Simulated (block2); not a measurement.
# PH3F+ (SMILES F[PH3+]), step by step

Wanted: a series of 13 runs (DMRG/STO-3G) of FH3P. 

The results are computed with block2 0.5.4.

## Step 1: The structure to begin with

PH3F+ has 5 atoms, charge +1, and is taken as a singlet. As SMILES, `F[PH3+]`. The shape is that of a GFN2-xTB optimisation.

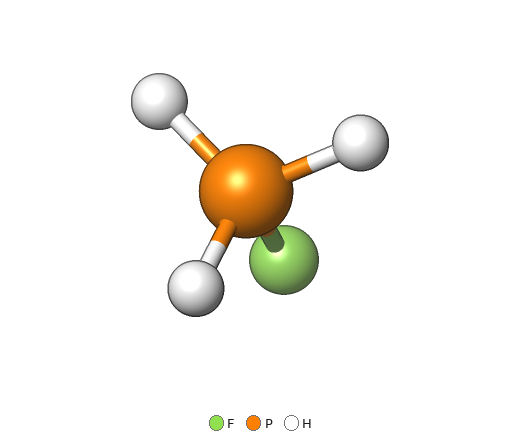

Viewed from a chosen angle; fluorine green, phosphorus orange, hydrogen white.

## Step 2: A single-point energy at DMRG/STO-3G (start occupation bias 0.2) (run 1)

File prepare.py:

```python
import numpy as np
from pyscf import ao2mo, gto, lo, mcscf, scf
from pyscf.tools import fcidump

mol = gto.M(atom="""
F     -2.58040213     0.47318742     0.64458558
P      0.23166153    -0.04229207    -0.05797680
H      0.07214974    -0.80997441    -2.54993974
H      0.91865256    -1.90539195     1.64052794
H      1.35793830     2.28447101     0.32282191
""", basis="sto-3g", unit="bohr", charge=1, spin=0, verbose=3, max_memory=2000)
print("nao = %d" % (mol.nao))
mf = scf.RHF(mol)
mf.conv_tol = 1e-10
mf.max_cycle = 200
mf.kernel()
if not mf.converged:
    mf = mf.newton().run(mf.mo_coeff, mf.mo_occ)
print(f"E(HF) = {mf.e_tot:.10f}")
mo = mf.mo_coeff.copy()
for a, b in ((6, 13), (13, 17)):
    if b - a > 1:
        mo[:, a:b] = lo.PM(mol, mo[:, a:b]).kernel()
mf.mo_coeff = mo
cas = mcscf.CASCI(mf, 11, 14)
h1, ecore = cas.get_h1eff()
fcidump.from_integrals("FCIDUMP", h1, cas.get_h2eff(), 11, 14, nuc=ecore, ms=0)
ci = mcscf.CASCI(mf, 11, (7, 7))
ci.fix_spin_(ss=0)
ci.fcisolver.conv_tol = 1e-10
ci.fcisolver.max_cycle = 200
ci.kernel()
print(f"E(FCI) = {ci.e_tot:.10f}")
```

File dmrg.conf:

```
sym c1
orbitals FCIDUMP
nelec 14
spin 0
irrep 1
occ 2 2 2 2 2 2 2 0 0 0 0
cbias 0.2
schedule
0 4 1E-09 1E-04
3 5 1E-09 1E-05
7 5 1E-10 0.0
end
maxiter 13
sweep_tol 1E-06
fiedler
mem 1g
num_thrds 1
prefix ./tmp
outputlevel 1
onepdm
```

On the command line:

```
python prepare.py && block2main dmrg.conf
```

Log:

```text
$ python prepare.py
nao = 17
converged SCF energy = -436.445732452299
E(HF) = -436.4457324523
CASCI E = -436.534524011705  E(CI) = -54.2998687087115  S^2 = 0.0000000
E(FCI) = -436.5345240117

$ block2main dmrg.conf

[... 32 lines left out ...]
integral sym error =            0
[... 54 lines left out ...]
ATTENTION: DMRG is not converged to desired tolerance of 1.00000e-06
Final canonical form =  LLLLLLLLLLC 9
DMRG Energy = -436.517238578019999
[... 16 lines left out ...]
Expectation | Direction = backward | BRA bond dimension =    5 | KET bond dimension =    5
Time elapsed =      0.019
NPDM Sorting | Nsites =    11 | Nmaxops =  2 | DotSite = 2 | SymbolFree = T | Compressed = T | LowMem = F | Mem = 968 B
Ttotal =      0.000

DMRG OCC =   1.996 1.981 1.981 1.980 1.971 1.999 1.999 0.034 0.020 0.020 0.020
```

Run time: 4.1 s. Hardware: 1 thread of Arm Neoverse V1, shared host; peak memory 0.17 GiB.

No converged result was reached.

## Step 3: The energy at DMRG/STO-3G (start occupation bias 0.2) (run 2)

File integrals.py:

```python
import numpy as np
from pyscf import ao2mo, gto, lo, mcscf, scf
from pyscf.tools import fcidump

mol = gto.M(atom="""
F     -2.58040213     0.47318742     0.64458558
P      0.23166153    -0.04229207    -0.05797680
H      0.07214974    -0.80997441    -2.54993974
H      0.91865256    -1.90539195     1.64052794
H      1.35793830     2.28447101     0.32282191
""", basis="sto-3g", unit="bohr", charge=1, verbose=3, max_memory=2000)
print("nao = %d" % (mol.nao))
mf = scf.RHF(mol)
mf.conv_tol = 1e-10
mf.max_cycle = 200
mf.kernel()
if not mf.converged:
    mf = mf.newton().run(mf.mo_coeff, mf.mo_occ)
print(f"E(SCF) = {mf.e_tot:.10f}")
mo = mf.mo_coeff.copy()
for a, b in ((6, 13), (13, 17)):
    if b - a > 1:
        mo[:, a:b] = lo.PM(mol, mo[:, a:b]).kernel()
mf.mo_coeff = mo
cas = mcscf.CASCI(mf, 11, 14)
h1, ecore = cas.get_h1eff()
fcidump.from_integrals("FCIDUMP", h1, cas.get_h2eff(), 11, 14, nuc=ecore, ms=0)
```

File block.conf:

```
sym c1
orbitals FCIDUMP
nelec 14
spin 0
irrep 1
occ 2 2 2 2 2 2 2 0 0 0 0
cbias 0.2
schedule
0 5 1E-09 1E-04
3 10 1E-09 1E-05
7 10 1E-10 0.0
end
maxiter 13
sweep_tol 1E-06
fiedler
mem 1g
num_thrds 1
prefix ./tmp
outputlevel 1
onepdm
```

On the command line:

```
python integrals.py && block2main block.conf
```

Log:

```text
$ python integrals.py
nao = 17
converged SCF energy = -436.445732452299
E(SCF) = -436.4457324523

$ block2main block.conf

[... 32 lines left out ...]
integral sym error =            0
[... 54 lines left out ...]
ATTENTION: DMRG is not converged to desired tolerance of 1.00000e-06
Final canonical form =  LLLLLLLLLLC 9
DMRG Energy = -436.526497659794643
[... 16 lines left out ...]
Expectation | Direction = backward | BRA bond dimension =   10 | KET bond dimension =   10
Time elapsed =      0.022
NPDM Sorting | Nsites =    11 | Nmaxops =  2 | DotSite = 2 | SymbolFree = T | Compressed = T | LowMem = F | Mem = 968 B
Ttotal =      0.000

DMRG OCC =   1.996 1.979 1.978 1.978 1.967 1.997 1.996 0.038 0.024 0.024 0.022
```

It took 2.5 s on 1 thread of Arm Neoverse V1, shared host; peak memory 0.17 GiB.

No converged result was reached.

Runs 3 to 6 aren't shown in full; the table further down has their settings and results.

## Step 4: The energy at DMRG/STO-3G (start occupation bias 0.2) (run 7)

File make_fcidump.py:

```python
import numpy as np
from pyscf import ao2mo, gto, lo, mcscf, scf
from pyscf.tools import fcidump

mol = gto.M(atom="""
F     -2.58040213     0.47318742     0.64458558
P      0.23166153    -0.04229207    -0.05797680
H      0.07214974    -0.80997441    -2.54993974
H      0.91865256    -1.90539195     1.64052794
H      1.35793830     2.28447101     0.32282191
""", basis="sto-3g", unit="bohr", charge=1, verbose=4)
print("nao                      = %d" % (mol.nao))
mf = scf.RHF(mol)
mf.conv_tol = 1e-10
mf.max_cycle = 200
mf.kernel()
if not mf.converged:
    mf = mf.newton().run(mf.mo_coeff, mf.mo_occ)
print("reference energy         = %.10f" % (mf.e_tot))
mo = mf.mo_coeff.copy()
for a, b in ((6, 13), (13, 17)):
    if b - a > 1:
        mo[:, a:b] = lo.Boys(mol, mo[:, a:b]).kernel()
mf.mo_coeff = mo
cas = mcscf.CASCI(mf, 11, 14)
h1, ecore = cas.get_h1eff()
fcidump.from_integrals("FCIDUMP", h1, cas.get_h2eff(), 11, 14, nuc=ecore, ms=0)
```

File input.conf:

```
sym c1
orbitals FCIDUMP
nelec 14
spin 0
irrep 1
occ 2 2 2 2 2 2 2 0 0 0 0
cbias 0.2
schedule
0 50 1E-09 1E-04
3 100 1E-09 1E-05
7 100 1E-10 0.0
end
maxiter 13
sweep_tol 1E-06
fiedler
mem 1g
num_thrds 1
prefix ./tmp
outputlevel 1
onepdm
```

On the command line:

```
python make_fcidump.py && block2main input.conf
```

Log:

```text
$ python make_fcidump.py

[... 60 lines left out ...]
converged SCF energy = -436.445732452299
reference energy         = -436.4457324523
[... 86 lines left out ...]
integral sym error =            0
[... 39 lines left out ...]
Final canonical form =  CRRRRRRRRRR 0
DMRG Energy = -436.534522841544344
[... 16 lines left out ...]
Expectation | Direction =  forward | BRA bond dimension =  100 | KET bond dimension =  100
Time elapsed =      0.045
NPDM Sorting | Nsites =    11 | Nmaxops =  2 | DotSite = 2 | SymbolFree = T | Compressed = T | LowMem = F | Mem = 968 B
Ttotal =      0.000

DMRG OCC =   1.992 1.974 1.974 1.974 1.969 1.994 1.994 0.042 0.029 0.029 0.029
```

Run time: 5.7 s. Hardware: 1 thread of Arm Neoverse V1, shared host; peak memory 0.18 GiB.

Runs 9 to 13 aren't shown in full; the table further down has their settings and results.

## Step 5: The distorted shape: the energy at DMRG/STO-3G (start occupation bias 0.1) (run 14)

File prepare.py:

```python
import numpy as np
from pyscf import ao2mo, gto, lo, mcscf, scf
from pyscf.tools import fcidump

geom = """
F     -1.588731     0.291322     0.396874
P      0.122590    -0.022380    -0.030680
H      0.038180    -0.428620    -1.349370
H      0.486130    -1.008290     0.868130
H      0.718590     1.208890     0.170830
"""
mol = gto.M(
    atom=geom,
    basis="sto-3g",
    charge=1,
    verbose=4,
)
print("nao = %d" % (mol.nao))
mf = scf.RHF(mol)
mf.conv_tol = 1e-10
mf.max_cycle = 200
mf.kernel()
if not mf.converged:
    mf = mf.newton().run(mf.mo_coeff, mf.mo_occ)
print(f"E(HF) = {mf.e_tot:.10f}")
# localise doubly occupied and virtual orbitals apart
mo = mf.mo_coeff.copy()
for a, b in ((6, 13), (13, 17)):
    if b - a > 1:
        mo[:, a:b] = lo.PM(mol, mo[:, a:b]).kernel()
mf.mo_coeff = mo
# write the integrals of the correlated orbitals
cas = mcscf.CASCI(mf, 11, 14)
h1, ecore = cas.get_h1eff()
fcidump.from_integrals("FCIDUMP", h1, cas.get_h2eff(), 11, 14, nuc=ecore, ms=0)
```

Edit dmrg.conf of step 2 so:

```diff
@@ -6,7 +6,7 @@
 occ 2 2 2 2 2 2 2 0 0 0 0
-cbias 0.2
+cbias 0.1
 schedule
-0 4 1E-09 1E-04
-3 5 1E-09 1E-05
-7 5 1E-10 0.0
+0 50 1E-09 1E-04
+3 100 1E-09 1E-05
+7 100 1E-10 0.0
 end
```

On the command line:

```
python prepare.py && block2main dmrg.conf
```

Log:

```text
$ python prepare.py

[... 60 lines left out ...]
converged SCF energy = -436.434531621153
[... 90 lines left out ...]
integral sym error =            0
[... 39 lines left out ...]
Final canonical form =  CRRRRRRRRRR 0
DMRG Energy = -436.540100686723974
[... 16 lines left out ...]
Expectation | Direction =  forward | BRA bond dimension =  100 | KET bond dimension =  100
Time elapsed =      0.045
NPDM Sorting | Nsites =    11 | Nmaxops =  2 | DotSite = 2 | SymbolFree = T | Compressed = T | LowMem = F | Mem = 968 B
Ttotal =      0.000

DMRG OCC =   1.994 1.974 1.974 1.974 1.916 1.996 1.996 0.093 0.028 0.028 0.028
```

It took 5.5 s on 1 thread of Arm Neoverse V1, shared host; peak memory 0.19 GiB.

## Step 6: The series

```tsv
run	level	bond dims	bond dimension	start occupation bias	partner	energy (Eh)	wall time
1	DMRG/STO-3G (start occupation bias 0.2)	(4, 5)	5	0.2	base	not converged	4.1 s
2	DMRG/STO-3G (start occupation bias 0.2)	(5, 10)	10	0.2	base	not converged	2.5 s
3	DMRG/STO-3G (start occupation bias 0.2)	(10, 20)	20	0.2	base	-436.532974	2.6 s
4	DMRG/STO-3G (start occupation bias 0.2)	(17, 35)	35	0.2	base	-436.534352	2.9 s
5	DMRG/STO-3G (start occupation bias 0.2)	(25, 50)	50	0.2	base	-436.534459	3.6 s
6	DMRG/STO-3G (start occupation bias 0.2)	(37, 75)	75	0.2	base	-436.534513	4.5 s
7	DMRG/STO-3G (start occupation bias 0.2)	(50, 100)	100	0.2	base	-436.534523	5.7 s
9	DMRG/STO-3G (start occupation bias 0.1)	(5, 10)	10	0.1	stretched	not converged	2.4 s
10	DMRG/STO-3G (start occupation bias 0.1)	(10, 20)	20	0.1	stretched	-436.539175	2.6 s
11	DMRG/STO-3G (start occupation bias 0.1)	(17, 35)	35	0.1	stretched	-436.539998	2.9 s
12	DMRG/STO-3G (start occupation bias 0.1)	(25, 50)	50	0.1	stretched	-436.540070	3.5 s
13	DMRG/STO-3G (start occupation bias 0.1)	(37, 75)	75	0.1	stretched	-436.540095	4.2 s
14	DMRG/STO-3G (start occupation bias 0.1)	(50, 100)	100	0.1	stretched	-436.540101	5.5 s
```

Convergence of the total energy of singlet PH3F+ with the bond dimension, against the last point:

```tsv
bond dimension	from the last (mEh)	wall time
20	+1.548	2.6 s
35	+0.171	2.9 s
50	+0.064	3.6 s
75	+0.010	4.5 s
100	+0.000	5.7 s
```

## Step 7: Summary of results

| quantity | value |
| --- | --- |
| distorted shape, run 14: total energy | -436.54010 Eh |

In words: For the total energy of singlet PH3F+ to stay within 1 mEh of the last point, 35 is the least that serves (2.9 s against 5.7 s). For the total energy of singlet PH3F+ to stay within 0.1 mEh of the last point, 50 is the least that serves (3.6 s against 5.7 s). In runs 3, 4, 5, 6, 7, 10, 11, 12 and more the basis is minimal, so dipoles, gaps and forces are rough. All runs together took 47 s, the longest 5.7 s. 3 of the 13 runs gave no usable result.
